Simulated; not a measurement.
# The potential across a monolayer of In₂Se₃ quintuple layer

A monolayer of In₂Se₃ quintuple layer between vacuum on both sides (PBE, 12 × 12 k-points in the plane). The curve is the electrostatic potential energy of an electron, averaged over planes parallel to the surface; zero is the valence edge.

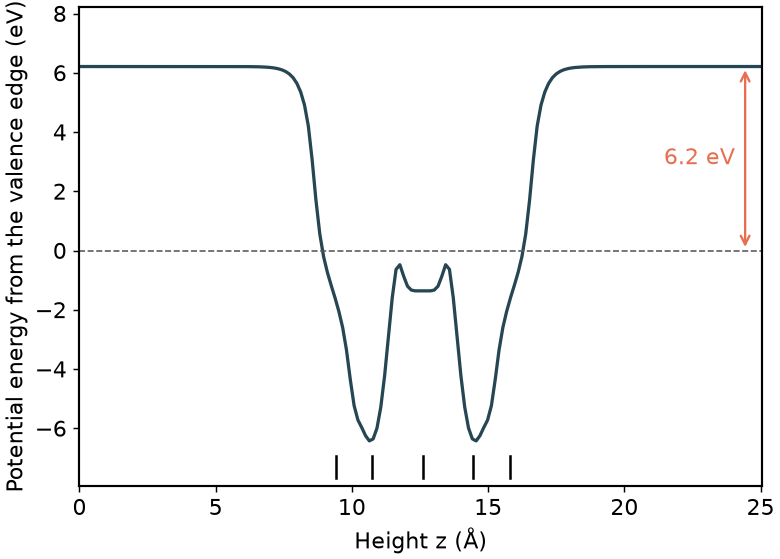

Away from the layers the potential is flat, and its height above the valence edge is the ionisation energy: 6.2 eV on both faces. The ticks at the foot mark the five atomic layers, 6.4 Å from the first to the last. Near the atoms the curve depends on how their cores are smoothed; only its flat parts count here. PBE puts the valence edge too high as a rule, so measured ionisation energies tend to be larger. The sheet is a model: the run doesn't tell whether it can be made.

Unless a measurement is named, the values are calculated.

The run (SCF, bands and DOS, PBE, In2Se3, 5 atoms, k-mesh 12×12×1, cutoff 420 eV) took 1.7 min on 4 threads of Arm Neoverse N1, shared host.
